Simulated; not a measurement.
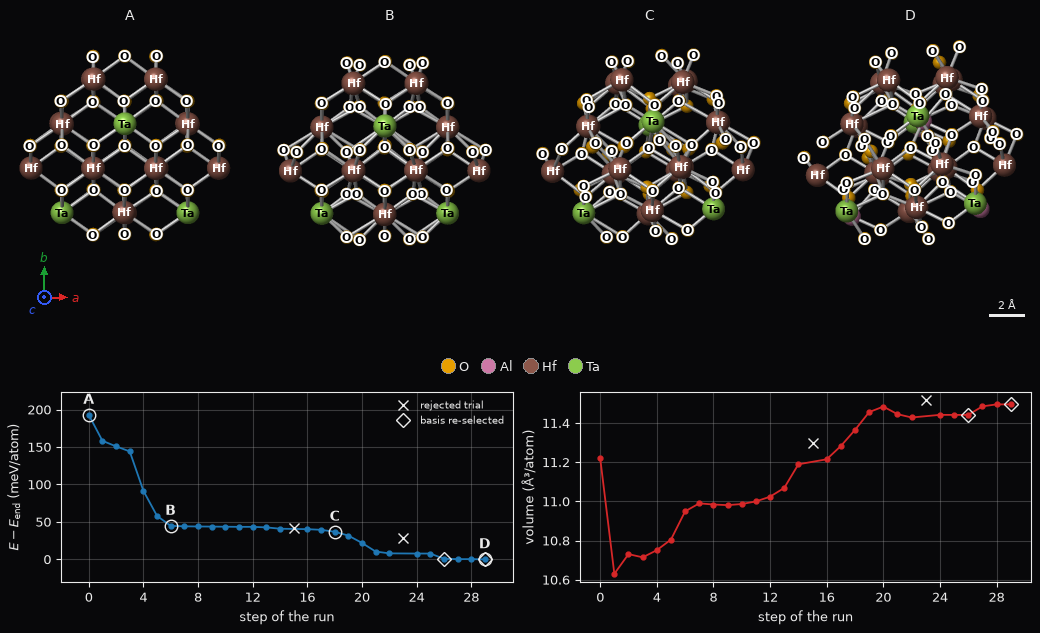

Frames of a relaxation of solid Hf6TaAlO16 (a generated structure, set up in P1) (coarse preliminary run), marked on the history of the run. A ball-and-stick model of the atoms within 5.8 Å of the atom that moves most (axes of the larger cell on standard axes (2 times the calculation's cell)), seen along the c axis.

Case: elements placed on the fluorite lattice at random.

Method: DFT PBE, scalar-relativistic, plane waves, PAW.

The input:
```yaml
crystal:
  lattice:
    - [-5.12557136, 5.12557136, 0.0]
    - [-5.12557136, 0.0, 5.12557136]
    - [0.0, 5.12557136, 5.12557136]
  atoms:
    - { symbol: O, position: [0.8727363936, 0.8737680032, 0.3763070109] }
    - { symbol: O, position: [0.3740032422, 0.8700962809, 0.3774895127] }
    - { symbol: O, position: [0.870441319, 0.3746682282, 0.3792881368] }
    - { symbol: O, position: [0.8765186984, 0.8756688376, 0.8762048389] }
    - { symbol: O, position: [0.374187431, 0.3740346578, 0.378287781] }
    - { symbol: O, position: [0.3774893619, 0.8713777631, 0.8750368854] }
    - { symbol: O, position: [0.8805857036, 0.3721668666, 0.8787065278] }
    - { symbol: O, position: [0.3796448408, 0.3756481435, 0.87342229] }
    - { symbol: O, position: [0.6202804507, 0.6234234216, 0.1311900086] }
    - { symbol: O, position: [0.1322560494, 0.6215655857, 0.1238590438] }
    - { symbol: O, position: [0.6275589627, 0.1293986504, 0.1167376154] }
    - { symbol: O, position: [0.6268312208, 0.6158469582, 0.6244726399] }
    - { symbol: O, position: [0.1223470939, 0.1309877717, 0.1256224108] }
    - { symbol: O, position: [0.1175418151, 0.6201674623, 0.6332862014] }
    - { symbol: O, position: [0.6279098665, 0.1210052214, 0.6217186944] }
    - { symbol: O, position: [0.122037636, 0.126411023, 0.6292231849] }
    - { symbol: Al, position: [0.4956798589, 0.0024357706, 0.99915809] }
    - { symbol: Hf, position: [0.9991888907, 0.9922200838, 0.0015697725] }
    - { symbol: Hf, position: [0.0055355803, 0.5001642273, 0.9982853323] }
    - { symbol: Hf, position: [0.0011160851, 0.0049315982, 0.4916192924] }
    - { symbol: Hf, position: [0.4952104858, 0.5000805877, 0.9992395768] }
    - { symbol: Hf, position: [0.5065483356, 0.9987590295, 0.4976215949] }
    - { symbol: Hf, position: [0.0065358553, 0.4991696477, 0.5017190994] }
    - { symbol: Ta, position: [0.499775819, 0.4987142374, 0.4983745186] }
  symmetry: { detect: false }
basis:
  ecutwfc: 420
kpoints:
  mp_grid: { grid: [2, 2, 2], shift: [0.5, 0.5, 0.5] }
hamiltonian:
  xc: pbe
scf:
  occupations: { method: gaussian, width: 0.1 }
  lower_state_search: "off"
output:
  forces: true
  stress: true
  eigenvalues: true
relax:
  adjacent_minimum: "off"
  f_tol: 0.04
  max_steps: 50
  cell: { stress_tol: 0.3 }
```

Command:
```bash
dft run input.yaml --threads 4 --pin off --max-ram 9216MiB --backend cpu --events-out ev --progress --plain --runs-dir out
```

Question: Describe the path.

Answer: The largest move relative to the cell is that of O9, 0.95 Å along [2 1 3]. By element the largest moves are O 0.95 Å, Ta 0.41 Å, Hf 0.37 Å, Al 0.34 Å. The volume changes by +2.4 %, with a 10.251 → 10.223 Å (−0.3 %), b 10.251 → 10.195 Å (−0.5 %), c 7.249 → 7.390 Å (+2.0 %), α 90.0° → 84.2°, β 135.0° → 133.5°, γ 90.0° → 89.1°. Among the contacts that change: O9–Hf19 2.280 → 3.704 Å, O6–Hf21 2.198 → 3.555 Å, O15–Ta24 2.236 → 3.584 Å, O5–Hf23 2.176 → 3.517 Å. Near contacts open: O10–Hf18 (2.19 → 3.42 Å), O15–Ta24 (2.24 → 3.58 Å), O16–Hf22 (2.28 → 3.52 Å), O3–Hf20 (2.19 → 3.53 Å). Bond angles that change, for instance: O13–Al17–O15 110.8° → 153.0°, Al17–O15–Hf20 111.4° → 147.5°, Hf22–O5–Ta24 109.4° → 143.6°. The space group stays P1 (No. 1). The energy falls by 193 meV per atom in 25 accepted moves (29 points after the start). Largest force component: 1.4 eV/Å at the start, 0.016 eV/Å at the end. The pressure goes from −9.85 to 0.00 GPa. The line search rejected the trial steps at points 15, 23 of the run, counted from 0. At 2 points the geometry stayed and the basis and grid were re-selected for the new cell (energy shift of 6.9 meV per atom at most each time). The run took 2.4 min on 4 threads of Intel(R) Xeon(R) 6975P-C (Granite Rapids), on a shared host, peak memory 1.2 GiB. Energy changes below include the shifts from bases selected anew. From step 0 to 6: O15 moves most (0.44 Å), volume −2.4 %, energy −148 meV per atom. From step 6 to 18: O9 moves most (0.52 Å), volume +3.8 %, energy −7.9 meV per atom. From step 18 to 29: O6 moves most (0.69 Å), volume +1.1 %, energy −36.9 meV per atom.

```csv
step,"E − E(0), meV/atom","largest force component, eV/Å","pressure, GPa","volume, Å³/atom",note
0,0.00,1.3670,-9.85,11.221,
1,-34.64,0.8537,2.77,10.631,
2,-42.10,0.2492,-0.14,10.731,
3,-48.81,0.3426,0.24,10.715,
4,-101.49,0.6477,0.61,10.751,
5,-134.98,0.8706,3.18,10.806,
6,-148.30,0.3635,0.53,10.950,
7,-148.90,0.1220,-0.22,10.990,
8,-149.11,0.0604,-0.08,10.985,
9,-149.24,0.0594,0.02,10.981,
10,-149.43,0.1041,0.11,10.987,
11,-149.59,0.1763,0.15,11.000,
12,-149.60,0.1308,0.06,11.025,
13,-150.31,0.2964,0.22,11.069,
14,-152.10,0.2070,0.51,11.190,
15,-151.45,0.3225,-1.06,11.297,rejected
16,-152.70,0.2214,0.02,11.215,
17,-153.54,0.1940,-0.18,11.283,
18,-156.16,0.2500,-0.58,11.365,
19,-161.22,1.0272,-0.62,11.456,
20,-171.06,0.7823,-0.58,11.485,
21,-182.58,0.3282,0.05,11.446,
22,-185.02,0.1933,0.15,11.429,
23,-164.30,1.5904,-0.93,11.516,rejected
24,-185.27,0.0410,-0.01,11.442,
25,-185.28,0.0083,0.01,11.442,
26,-192.23,0.0119,0.75,11.442,"same geometry, new basis"
27,-192.73,0.0457,0.04,11.486,
28,-192.72,0.0161,-0.01,11.496,
29,-193.02,0.0158,0.00,11.496,"same geometry, new basis"
```
